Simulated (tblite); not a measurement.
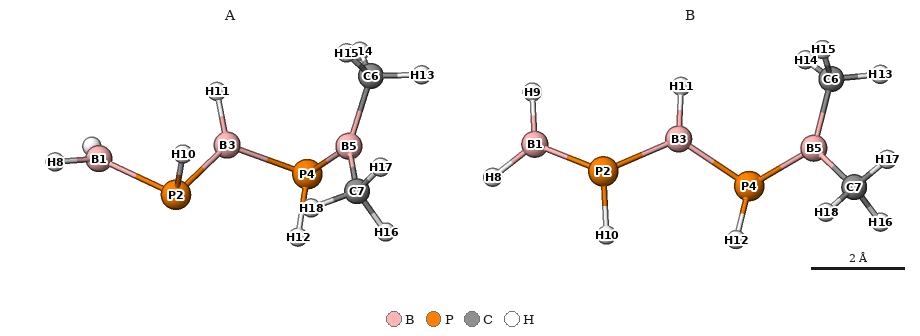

Two geometries of C₂H₁₁B₃P₂, drawn at one scale. One is the start of a relaxation, the other its converged end. The picture is a ball-and-stick view, seen at a tilt.

Theory: tblite 0.8.0, GFN2-xTB geometry optimisation, gas phase. 

### Which one is relaxed?

Structure B is the relaxed one. After 178 geometry steps the energy has fallen by 1.069 eV. The largest move after the best rigid fit is that of H10, 2.29 Å. By element the largest moves are H 2.29 Å, P 1.11 Å, C 0.81 Å, B 0.74 Å. Among the contacts that change: B1–P2 1.933 → 1.801 Å, P2–B3 1.924 → 1.831 Å, B3–P4 1.926 → 1.838 Å, P4–H12 1.464 → 1.384 Å. Among the angles between lasting bonds that change: B1–P2–B3 95.1° → 119.6°, B1–P2–H10 94.6° → 112.6°, B3–P4–B5 94.6° → 111.3°. Among other motions, groups turn about P4–B5 by about 25°.

Run time: the GFN2-xTB geometry optimisation behind this (18 atoms in its input) took 2.5 s of wall time on one thread of Arm Neoverse N1, with a peak memory of 0.18 GiB. The host was shared, so the time is rough.
